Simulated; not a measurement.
# Where in k electrons pass: Σ5(210) grain boundary in fcc Ag

Electrons pass Σ5(210) grain boundary in fcc Ag along the stacking direction (PBE). Each point is one wave vector in the plane, which is kept on the way through; one spin is counted, at the Fermi level. The mesh has 18 × 18 points.

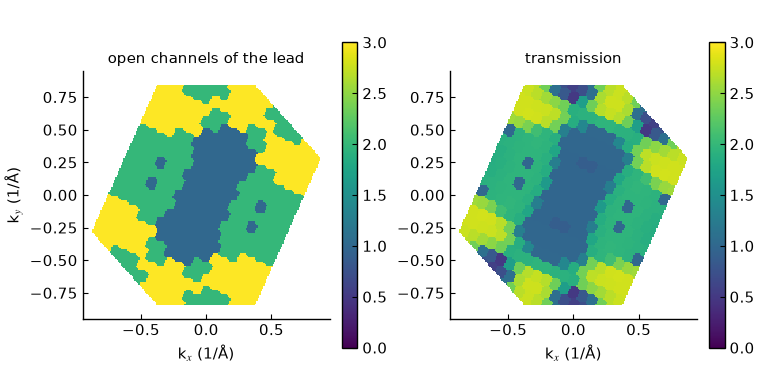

Averaged over the zone the lead offers 2.14 channels a cell and 1.8 pass, 84 %.

Values given without a source come from calculations.

Run time: 19 min on 4 threads of Arm Neoverse V1, shared host (SCF and transmission, PBE, Ag, 47 atoms, k-mesh 7×7×1, cutoff 420 eV).
